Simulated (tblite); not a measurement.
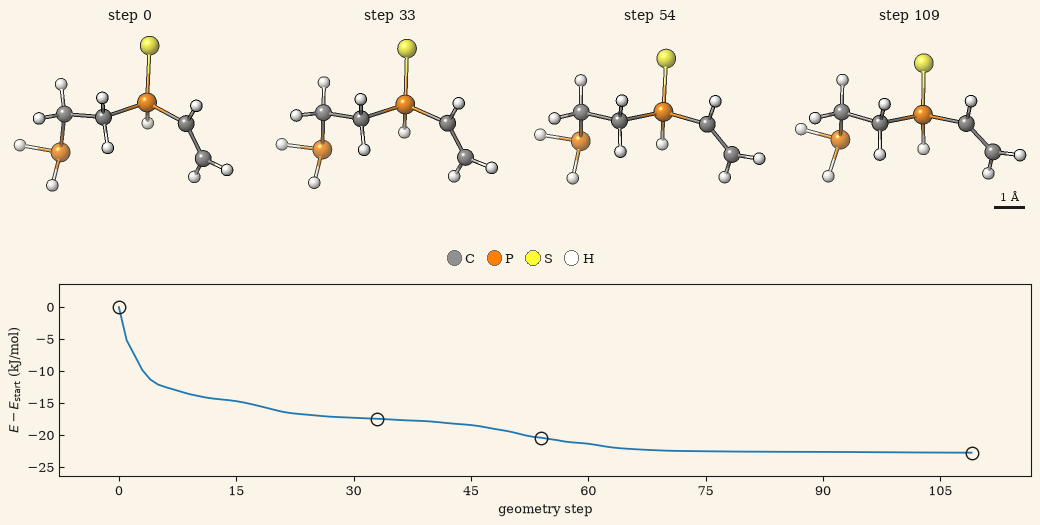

Frames of a relaxation of C$_{4}$H$_{10}$P$_{2}$S, marked on the history of the run. A ball-and-stick model, seen at a tilt.

The calculation used GFN2-xTB geometry optimisation, gas phase (tblite). 

What happens along the run?

Answer. An H atom moves most after the best rigid fit: 0.96 Å. By element the largest moves are H 0.96 Å, S 0.81 Å, P 0.45 Å, C 0.40 Å. Among the contacts that change: P–P 3.516 → 3.128 Å, H–P 1.418 → 1.392 Å, C–P 1.783 → 1.808 Å, C–P 1.825 → 1.845 Å. Among the angles between lasting bonds that change: S–P–H 107.8° → 117.8°, C–P–H 110.8° → 103.8°, C–P–H 106.1° → 100.8°. Among other motions, groups turn about C–P by about 25°, C–P by about 20°. Over 109 geometry steps the energy falls by 22.7 kJ/mol. From step 0 to 33: an H atom moves most (0.41 Å), energy −17.4 kJ/mol. From step 33 to 54: the S atom moves most (0.46 Å), energy −2.96 kJ/mol. From step 54 to 109: the S atom moves most (0.26 Å), energy −2.33 kJ/mol.

| step | E − E(0), kJ/mol |
| --- | --- |
| 0 | 0.00 |
| 1 | -5.19 |
| 2 | -7.50 |
| 3 | -9.84 |
| 4 | -11.29 |
| 5 | -12.09 |
| 6 | -12.51 |
| 7 | -12.87 |
| 8 | -13.24 |
| 9 | -13.58 |
| 10 | -13.85 |
| 15 | -14.69 |
| 20 | -16.08 |
| 26 | -17.02 |
| 31 | -17.34 |
| 36 | -17.64 |
| 41 | -17.99 |
| 46 | -18.58 |
| 52 | -20.04 |
| 57 | -21.00 |
| 62 | -21.73 |
| 67 | -22.26 |
| 73 | -22.49 |
| 78 | -22.55 |
| 83 | -22.59 |
| 88 | -22.61 |
| 93 | -22.63 |
| 99 | -22.68 |
| 104 | -22.71 |
| 109 | -22.73 |
